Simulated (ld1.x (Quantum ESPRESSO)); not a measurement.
**Zn: generating and testing an RRKJ potential**

Do these settings give a usable potential? It is generated, then checked for transferability, scattering, ghosts and hardness.

The numbers are computed with ld1.x (Quantum ESPRESSO) 7.5 (PBE, scalar-relativistic, spin-unpolarised reference atom).

## (1) Settings

Typed settings, in words:

```json
{"element": "zinc (Zn, Z = 30)", "type": "norm-conserving RRKJ (Kleinman–Bylander form)", "frozen core": "[Ne]", "valence charge": "20", "reference configuration": "3s2 3p6 3d9 4s0 4p0 (charge +3)", "partial waves": "3s (bound): rc 0.80 bohr; 3p (bound): rc 0.90 bohr; 3d (bound): rc 1.30 bohr", "local potential": "all-electron potential smoothed inside 1.15 bohr (lloc = -1)", "core correction": "Bessel-smoothed model core inside 0.65 bohr"}
```

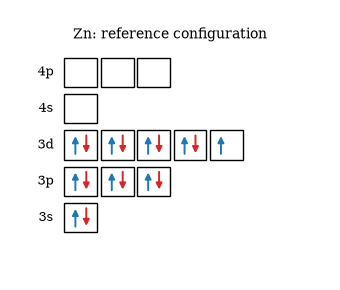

The outer shells as boxes. The arrows follow Hund's rule for the drawing; the calculation itself is spin-unpolarised.

The nodes and maxima of the atom's own shells, from an earlier all-electron run, set the scale for the radii.

All-electron outer shells of the reference configuration (PBE, scalar-relativistic, ld1.x):

```json
{"shell": "2p", "level (eV)": "-1046.60", "outermost node (bohr)": "–", "outermost maximum (bohr)": "0.15"}
{"shell": "3s", "level (eV)": "-171.08", "outermost node (bohr)": "0.28", "outermost maximum (bohr)": "0.59"}
{"shell": "3p", "level (eV)": "-125.06", "outermost node (bohr)": "0.25", "outermost maximum (bohr)": "0.59"}
{"shell": "3d", "level (eV)": "-50.72", "outermost node (bohr)": "–", "outermost maximum (bohr)": "0.56"}
{"shell": "4s", "level (eV)": "-35.56", "outermost node (bohr)": "0.83", "outermost maximum (bohr)": "1.77"}
{"shell": "4p", "level (eV)": "-26.64", "outermost node (bohr)": "0.89", "outermost maximum (bohr)": "2.04"}
{"shell": "4f", "level (eV)": "-8.37", "outermost node (bohr)": "–", "outermost maximum (bohr)": "4.48"}
```

## (2) Generation

Zn.in reads:

```
 &input
   title='Zn', zed=30., rel=1, dft='PBE', iswitch=3,
   config='[Ar] 3d9 4s0 4p0',
   nld=3, rlderiv=1.40, eminld=-15.0, emaxld=5.0, deld=0.04
 /
 &inputp
   pseudotype=2, tm=.false., rho0=0.005, lloc=-1, rcloc=1.15,
   nlcc=.true., new_core_ps=.true., rcore=0.65,
   file_pseudopw='Zn.UPF', file_wfcaegen='ae.wfc', file_wfcncgen='nc.wfc', file_beta='beta', file_chi='chi'
 /
3
3S  1  0   2.00   0.00  0.80  0.80  0.0
3P  2  1   6.00   0.00  0.90  0.90  0.0
3D  3  2   9.00   0.00  1.30  1.30  0.0
 &test
   configts(1)='3s2 3p6 3d9 4s0 4p0'
 /
```

Launch:

```console
$ ld1.x < Zn.in > Zn.out
```

Output in Zn.out (without the banner and most projector matrices):

```text
     Program LD1 v.7.5
     --------------------------- All-electron run ----------------------------

     Zn
     scalar relativistic calculation

     atomic number is 30.00
     dft =PBE   lsd =0 sic =0 latt =0  beta=0.20 tr2=1.0E-14
     Exchange-correlation= PBE
                           (   1   4   3   4   0   0   0)
     mesh =1201 r(mesh) =  99.36527 a.u. xmin = -7.00 dx = 0.01250
     1 Ry =  13.60569312 eV, c = 137.03599908

     n l     nl                  e(Ry)          e(Ha)          e(eV)
     1 0     1S 1( 2.00)      -703.2577      -351.6288     -9568.3079
     2 0     2S 1( 2.00)       -88.2655       -44.1327     -1200.9130
     2 1     2P 1( 6.00)       -76.9237       -38.4619     -1046.6005
     3 0     3S 1( 2.00)       -12.5741        -6.2870      -171.0791
     3 1     3P 1( 6.00)        -9.1921        -4.5960      -125.0644
     3 2     3D 1( 9.00)        -3.7277        -1.8639       -50.7182
     4 0     4S 1( 0.00)        -2.6136        -1.3068       -35.5600
     4 1     4P 1( 0.00)        -1.9583        -0.9791       -26.6437

     final scf error:  6.4E-15 reached in  25 iterations

     Etot =   -3586.979404 Ry,   -1793.489702 Ha,  -48803.341013 eV

     Ekin =    3644.288860 Ry,    1822.144430 Ha,   49583.075878 eV
     Encl =   -8561.211689 Ry,   -4280.605845 Ha, -116481.219004 eV
     Eh   =    1470.717341 Ry,     735.358671 Ha,   20010.128819 eV
     Exc  =    -140.773916 Ry,     -70.386958 Ha,   -1915.326706 eV

     normalization and overlap integrals

     s(1S/1S) =  1.000000  <r> =   0.0503  <r2> =    0.0034  r(max) =   0.0329
     s(2S/2S) =  1.000000  <r> =   0.2262  <r2> =    0.0604  r(max) =   0.1894
     s(2P/2P) =  1.000000  <r> =   0.1983  <r2> =    0.0482  r(max) =   0.1513
     s(3S/3S) =  1.000000  <r> =   0.6776  <r2> =    0.5298  r(max) =   0.5908
     s(3P/3P) =  1.000000  <r> =   0.7064  <r2> =    0.5876  r(max) =   0.5908
     s(3D/3D) =  1.000000  <r> =   0.8202  <r2> =    0.8595  r(max) =   0.5620
     s(4S/4S) =  1.000000  <r> =   2.0092  <r2> =    4.5609  r(max) =   1.7750
     s(4P/4P) =  1.000000  <r> =   2.3297  <r2> =    6.1537  r(max) =   2.0366

     ------------------------ End of All-electron run ------------------------

     --------------------- Generating NC pseudopotential ---------------------

      Generating local potential from pseudized AE potential:
      Matching radius rcloc =   1.1500

      Local pseudo, rcloc= 1.160 Estimated cut-off energy=    17.36 Ry

      Computing core charge for nlcc:

       r > 0.65 : true rho core
      Core charge pseudized with two Bessel functions
      Integrated core pseudo-charge :   0.56

      Wfc   3S  rcut= 0.798  Estimated cut-off energy=       77.70 Ry
      Using 4 Bessel functions for this wfc, rho(0) = 0.005
      This function has    0 nodes for 0 < r <    0.798

      Wfc   3P  rcut= 0.904  Estimated cut-off energy=      219.94 Ry
      This function has    0 nodes for 0 < r <    0.904

      Wfc   3D  rcut= 1.315  Estimated cut-off energy=      136.55 Ry
      This function has    0 nodes for 0 < r <    1.315

     ------------------- End of pseudopotential generation -------------------

     [... the all-electron block is printed once more ...]


     Computing logarithmic derivative in   1.40857

       Warning: n=2, l=0 expected 1 nodes, found 2
       Setting wfc to zero for this iteration
       (This warning will only be printed once per wavefunction)

     Computing logarithmic derivative in   1.40857
     Computing the partial wave expansion
     R is outside the sphere for l=    0 j= 0.00
     R is outside the sphere for l=    1 j= 0.00
     R is outside the sphere for l=    2 j= 0.00

     ---------------------- Testing the pseudopotential ----------------------

     Zn
     scalar relativistic calculation

     atomic number is 30.00   valence charge is 20.00
     dft =PBE   lsd =0 sic =0 latt =0  beta=0.20 tr2=1.0E-14
     mesh =1201 r(mesh) =  99.36527 xmin = -7.00 dx = 0.01250

     n l     nl             e AE (Ry)        e PS (Ry)    De AE-PS (Ry)
     1 0     3S   1( 2.00)      -12.57409      -12.57407       -0.00001
     2 1     3P   1( 6.00)       -9.19206       -9.19206        0.00000
     3 2     3D   1( 9.00)       -3.72772       -3.72772        0.00000
     2 0     4S   1( 0.00)       -2.61361       -2.61361        0.00000
     3 1     4P   1( 0.00)       -1.95828       -1.94920       -0.00907  !

     eps = 6.1E-17  iter =  4

     Etot =   -3586.979404 Ry,   -1793.489702 Ha,  -48803.341013 eV
     Etotps =  -433.804749 Ry,    -216.902374 Ha,   -5902.214284 eV

     Ekin =     227.202547 Ry,     113.601274 Ha,    3091.248134 eV
     Encl =    -857.958242 Ry,    -428.979121 Ha,  -11673.116556 eV
     Ehrt =     330.120529 Ry,     165.060265 Ha,    4491.518618 eV
     Ecxc =     -40.100655 Ry,     -20.050328 Ha,    -545.597212 eV
     (Ecc =      -1.040211 Ry,      -0.520105 Ha,     -14.152791 eV)
     Epseu=     -93.068928 Ry,     -46.534464 Ha,   -1266.267267 eV

     ---------------------- End of pseudopotential test ----------------------
```

It took 2.4 s on 1 thread of Neoverse-V2, shared host. (Generation and the later configuration tests together.)

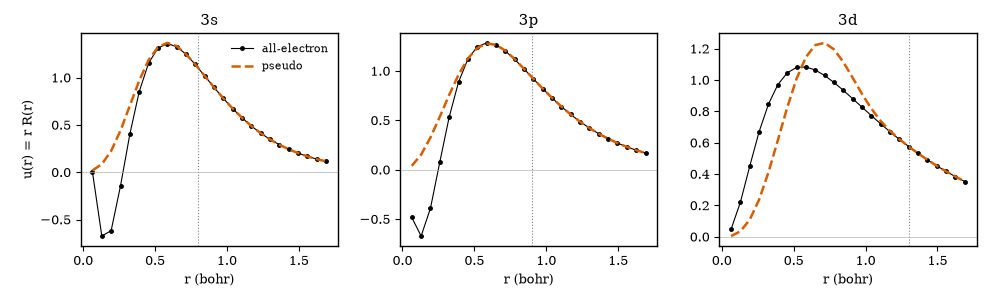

Bound waves of the atom and their pseudo partners (3s, 3p, 3d), with the matching radii dotted. The curves join 26 sampled radii, too few to resolve the innermost nodes.

(Continued in part 2 of 2.)
